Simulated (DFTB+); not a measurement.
Geometry relaxation of MoH$_{2}$SO$_{3}$ (part 1 of 3)

System: MoH$_{2}$SO$_{3}$, SMILES [O]=[Mo]([OH])([OH])=[S].
Method: GFN1-xTB, R-SCC, dispersion built in (DFTB+ 25.1).

The geometry comes from this level: GFN2-xTB.

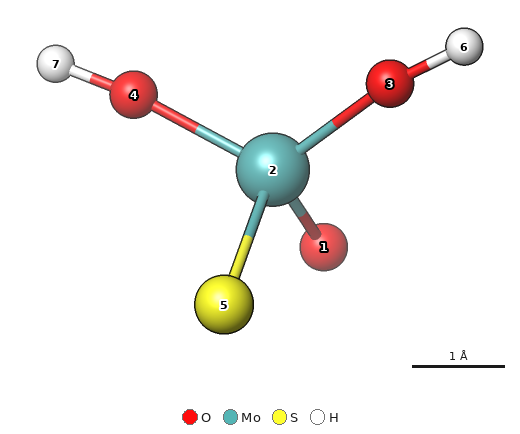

*The structure as given in the input (ball-and-stick view, seen at a tilt; atoms are numbered from 1 in the order of the input). Sticks mark near contacts.*

Bond lengths as drawn: H–O 0.96 Å, Mo–O 1.64 to 1.76 Å and Mo–S 2.15 Å.

Summary

```csv
quantity,value
outcome,converged
Mermin free energy,−21.097205 hartree
basis functions,34
largest force,0.050 eV/Å
HOMO,−10.96 eV
LUMO,−6.77 eV
dipole moment,6.99 D
hardware,"1 thread of AMD EPYC (Zen 3), 32 GiB of memory available, shared host"
wall time,0.51 s
peak memory,0.071 GiB
```

Remarks

Settings chosen away from the usual ones: optimiser.

Input (dftb_in.hsd)
```
Geometry = GenFormat {
  <<< "start.gen"
}

Driver = ConjugateGradient {
  MovedAtoms = 1:-1
  MaxForceComponent = 0.001
  MaxSteps = 100
  AppendGeometries = Yes
}

Hamiltonian = xTB {
  Method = "GFN1-xTB"
  Charge = 0
}

Analysis {
  PrintForces = Yes
}

Options {
  WriteResultsTag = Yes
}

InputVersion = 25.1
```

File start.gen
```
7 C
O Mo S H
   1  1     -1.567770     -1.097290      0.249690
   2  2     -0.306020     -0.063270      0.077670
   3  1      0.982650     -0.409530      1.226320
   4  1      0.138230      0.155450     -1.611380
   5  3     -1.040930      1.870420      0.680390
   6  4      1.560480     -0.690940      1.943450
   7  4      0.233370      0.235160     -2.566140
```

Run as:
```bash
dftb+ > run.log
```

Output
```
|  DFTB+ development version (commit: a23bfb2)

Reading input file 'dftb_in.hsd'
Parser version: 14

--------------------------------------------------------------------------------
WARNING!
-> This driver is deprecated and will be removed in future versions.
Please use the GeometryOptimisation driver instead.
Path: dftbplusinput/Driver/ConjugateGradient
Line: 5-10 (File: dftb_in.hsd)

Processed input in HSD format written to 'dftb_pin.hsd'

Starting initialization...
--------------------------------------------------------------------------------
OpenMP threads:              1
Chosen random seed:          723852409
Current stacksize:           unlimited
Mode:                        Conjugate gradient relaxation
Self consistent charges:     Yes
SCC-tolerance:                 0.100000E-04
Max. scc iterations:                    100
Shell resolved Hubbard:      Yes
Spin polarisation:           No
Nr. of up electrons:            16.000000
Nr. of down electrons:          16.000000
Periodic boundaries:         No
Electronic solver:           Relatively robust
Mixer:                       Broyden mixer
Mixing parameter:                  0.200000
Nr. of chrg. vec. in memory:            100
Max. SCC-cycles:                        100
Nr. of moved atoms:                       7
Max. nr. of geometry steps:             100
Force tolerance:               0.100000E-02
tblite library version:      0.3.0
-> parametrization:          GFN1-xTB
-> repulsion:                Yes
-> dispersion:               Yes
-> halogen bonding:          Yes
-> electrostatics:           Yes
   -> isotropic:             Yes
   -> anisotropic:           No
   -> third-order:           Yes
Electronic temperature:              0.950045E-03 H      0.258520E-01 eV
Initial charges:             Set automatically (system chrg:   0.000E+00)
Included shells:             O:  s, p
                            Mo:  d, s, p
                             S:  s, p, d
                             H:  s, s2
Extra options:
                             Mulliken analysis
Force type                   original

--------------------------------------------------------------------------------

***  Geometry step: 0

 iSCC Total electronic   Diff electronic      SCC error
    1   -0.20505772E+02    0.00000000E+00    0.34081240E+01
    2   -0.20952493E+02   -0.20505772E+02    0.19094657E+01
    3   -0.21153319E+02   -0.44672131E+00    0.75853652E+00
    4   -0.21209977E+02   -0.20082553E+00    0.47981423E+00
    5   -0.21212377E+02   -0.56658194E-01    0.31593964E+00
    6   -0.21217723E+02   -0.23996616E-02    0.12415191E+00
    7   -0.21221703E+02   -0.53465834E-02    0.12486061E+00
    8   -0.21222852E+02   -0.39799616E-02    0.23330212E-01
    9   -0.21222951E+02   -0.11483804E-02    0.18840127E-01
   10   -0.21222962E+02   -0.98964088E-04    0.12126248E-01
   11   -0.21222969E+02   -0.11547524E-04    0.58911582E-02
   12   -0.21222972E+02   -0.65481956E-05    0.41026083E-03
   13   -0.21222972E+02   -0.26664863E-05    0.77046411E-05

Total Energy:                      -21.0953903912 H         -574.0348 eV
Extrapolated to 0K:                -21.0953903912 H         -574.0348 eV
Total Mermin free energy:          -21.0953903912 H         -574.0348 eV
Force related energy:              -21.0953903912 H         -574.0348 eV

Maximal force component:             0.278884E-01
Averaged force norm:                 0.158612E-01

--------------------------------------------------------------------------------

***  Geometry step: 1

 iSCC Total electronic   Diff electronic      SCC error
    1   -0.21217180E+02    0.00000000E+00    0.72579044E-01
    2   -0.21217970E+02    0.57916532E-02    0.13736892E-01
    3   -0.21217989E+02   -0.78962497E-03    0.84738376E-02
    4   -0.21217991E+02   -0.19917405E-04    0.38355812E-02
    5   -0.21217991E+02   -0.11366171E-05    0.78777390E-03
    6   -0.21217991E+02   -0.50827324E-06    0.39577323E-03
    7   -0.21217991E+02   -0.15935097E-06    0.42746948E-04
    8   -0.21217991E+02   -0.11511297E-07    0.23935566E-05

Total Energy:                      -21.0843012264 H         -573.7330 eV
Extrapolated to 0K:                -21.0843012264 H         -573.7330 eV
Total Mermin free energy:          -21.0843012264 H         -573.7330 eV
Force related energy:              -21.0843012264 H         -573.7330 eV

Maximal force component:             0.865133E-01
Averaged force norm:                 0.556643E-01

--------------------------------------------------------------------------------

***  Geometry step: 2

 iSCC Total electronic   Diff electronic      SCC error
    1   -0.21221650E+02    0.00000000E+00    0.54091584E-01
    2   -0.21222102E+02   -0.36586901E-02    0.10253034E-01
    3   -0.21222114E+02   -0.45171580E-03    0.62854123E-02
    4   -0.21222115E+02   -0.12182601E-04    0.32614638E-02
    5   -0.21222115E+02   -0.98169186E-06    0.70330134E-03
    6   -0.21222115E+02   -0.48541946E-07    0.29736502E-03
    7   -0.21222115E+02   -0.14036855E-06    0.58091406E-04
    8   -0.21222115E+02   -0.65943020E-08    0.20261928E-05

Total Energy:                      -21.0962578351 H         -574.0584 eV
Extrapolated to 0K:                -21.0962578351 H         -574.0584 eV
Total Mermin free energy:          -21.0962578351 H         -574.0584 eV
Force related energy:              -21.0962578351 H         -574.0584 eV

Maximal force component:             0.808394E-02
Averaged force norm:                 0.520476E-02

--------------------------------------------------------------------------------

***  Geometry step: 3

 iSCC Total electronic   Diff electronic      SCC error
    1   -0.21224020E+02    0.00000000E+00    0.12797774E-01
    2   -0.21224038E+02   -0.19052649E-02    0.39784478E-02
    3   -0.21224039E+02   -0.18118578E-04    0.28835489E-02
    4   -0.21224039E+02   -0.25976817E-06    0.54540706E-03
    5   -0.21224039E+02    0.85086427E-09    0.39023793E-04
    6   -0.21224039E+02   -0.81415088E-08    0.19074382E-04
    7   -0.21224039E+02   -0.68753891E-09    0.69510109E-05

Total Energy:                      -21.0965396012 H         -574.0661 eV
Extrapolated to 0K:                -21.0965396012 H         -574.0661 eV
Total Mermin free energy:          -21.0965396012 H         -574.0661 eV
Force related energy:              -21.0965396012 H         -574.0661 eV

Maximal force component:             0.925497E-02
Averaged force norm:                 0.641903E-02

--------------------------------------------------------------------------------

***  Geometry step: 4

 iSCC Total electronic   Diff electronic      SCC error
    1   -0.21226205E+02    0.00000000E+00    0.18717014E-01
    2   -0.21226243E+02   -0.21663736E-02    0.63255580E-02
    3   -0.21226244E+02   -0.37801896E-04    0.44797838E-02
    4   -0.21226244E+02   -0.68907315E-06    0.61776078E-03
    5   -0.21226244E+02   -0.11503445E-07    0.90045097E-04
    6   -0.21226244E+02   -0.14361014E-07    0.26935020E-04
    7   -0.21226244E+02   -0.76078521E-09    0.90063044E-05

Total Energy:                      -21.0961178530 H         -574.0546 eV
Extrapolated to 0K:                -21.0961178530 H         -574.0546 eV
Total Mermin free energy:          -21.0961178530 H         -574.0546 eV
Force related energy:              -21.0961178530 H         -574.0546 eV

Maximal force component:             0.230576E-01
Averaged force norm:                 0.144506E-01

--------------------------------------------------------------------------------

***  Geometry step: 5

 iSCC Total electronic   Diff electronic      SCC error
    1   -0.21224315E+02    0.00000000E+00    0.16914898E-01
    2   -0.21224347E+02    0.19283187E-02    0.53358195E-02
    3   -0.21224347E+02   -0.31787009E-04    0.39806794E-02
    4   -0.21224347E+02   -0.40539830E-06    0.49803484E-03
    5   -0.21224347E+02   -0.52354814E-08    0.84590792E-04
    6   -0.21224347E+02   -0.10385435E-07    0.17254246E-04
    7   -0.21224347E+02   -0.63077010E-09    0.63359525E-05

Total Energy:                      -21.0965470160 H         -574.0663 eV
Extrapolated to 0K:                -21.0965470160 H         -574.0663 eV
Total Mermin free energy:          -21.0965470160 H         -574.0663 eV
Force related energy:              -21.0965470160 H         -574.0663 eV

Maximal force component:             0.104169E-01
Averaged force norm:                 0.713052E-02

--------------------------------------------------------------------------------

***  Geometry step: 6

 iSCC Total electronic   Diff electronic      SCC error
    1   -0.21222506E+02    0.00000000E+00    0.23316869E-01
    2   -0.21222594E+02    0.18415834E-02    0.34020739E-02
    3   -0.21222596E+02   -0.88548544E-04    0.20198772E-02
    4   -0.21222597E+02   -0.20470579E-05    0.73555879E-03
    5   -0.21222597E+02   -0.55605135E-07    0.38006010E-03
    6   -0.21222597E+02   -0.17530635E-07    0.30374899E-04
    7   -0.21222597E+02   -0.13315169E-07    0.13574331E-04
    8   -0.21222597E+02   -0.83723251E-10    0.79767643E-06

Total Energy:                      -21.0968425544 H         -574.0743 eV
Extrapolated to 0K:                -21.0968425544 H         -574.0743 eV
Total Mermin free energy:          -21.0968425544 H         -574.0743 eV
Force related energy:              -21.0968425544 H         -574.0743 eV

Maximal force component:             0.705995E-02
Averaged force norm:                 0.626832E-02

--------------------------------------------------------------------------------

***  Geometry step: 7

 iSCC Total electronic   Diff electronic      SCC error
    1   -0.21222999E+02    0.00000000E+00    0.50843996E-02
    2   -0.21223003E+02   -0.40254808E-03    0.74758866E-03
    3   -0.21223003E+02   -0.42549063E-05    0.44539464E-03
    4   -0.21223003E+02   -0.95560708E-07    0.16185674E-03
    5   -0.21223003E+02   -0.27695748E-08    0.86008617E-04
    6   -0.21223003E+02   -0.83251805E-09    0.69116054E-05

Total Energy:                      -21.0968680929 H         -574.0750 eV
Extrapolated to 0K:                -21.0968680929 H         -574.0750 eV
Total Mermin free energy:          -21.0968680929 H         -574.0750 eV
Force related energy:              -21.0968680929 H         -574.0750 eV

Maximal force component:             0.545290E-02
Averaged force norm:                 0.437539E-02

--------------------------------------------------------------------------------

***  Geometry step: 8

 iSCC Total electronic   Diff electronic      SCC error
    1   -0.21221697E+02    0.00000000E+00    0.29383357E-02
    2   -0.21221701E+02    0.13063837E-02    0.15803822E-02
    3   -0.21221701E+02   -0.37818631E-05    0.10683001E-02
    4   -0.21221701E+02   -0.43617440E-06    0.63928370E-03
    5   -0.21221701E+02   -0.10278575E-06    0.83350630E-04
    6   -0.21221701E+02   -0.12119770E-07    0.21991908E-04
    7   -0.21221701E+02   -0.39181458E-09    0.17020515E-05

Total Energy:                      -21.0969998340 H         -574.0786 eV
Extrapolated to 0K:                -21.0969998340 H         -574.0786 eV
Total Mermin free energy:          -21.0969998340 H         -574.0786 eV
Force related energy:              -21.0969998340 H         -574.0786 eV

Maximal force component:             0.519846E-02
Averaged force norm:                 0.362691E-02

--------------------------------------------------------------------------------

***  Geometry step: 9

 iSCC Total electronic   Diff electronic      SCC error
    1   -0.21221984E+02    0.00000000E+00    0.59874552E-03
    2   -0.21221985E+02   -0.28296640E-03    0.32941114E-03
    3   -0.21221985E+02   -0.16117114E-06    0.22219680E-03
    4   -0.21221985E+02   -0.18983222E-07    0.13484739E-03
    5   -0.21221985E+02   -0.44202046E-08    0.17472267E-04
    6   -0.21221985E+02   -0.52301274E-09    0.48426596E-05

Total Energy:                      -21.0970100304 H         -574.0789 eV
Extrapolated to 0K:                -21.0970100304 H         -574.0789 eV
Total Mermin free energy:          -21.0970100304 H         -574.0789 eV
Force related energy:              -21.0970100304 H         -574.0789 eV

Maximal force component:             0.384620E-02
Averaged force norm:                 0.271290E-02

--------------------------------------------------------------------------------

***  Geometry step: 10
```
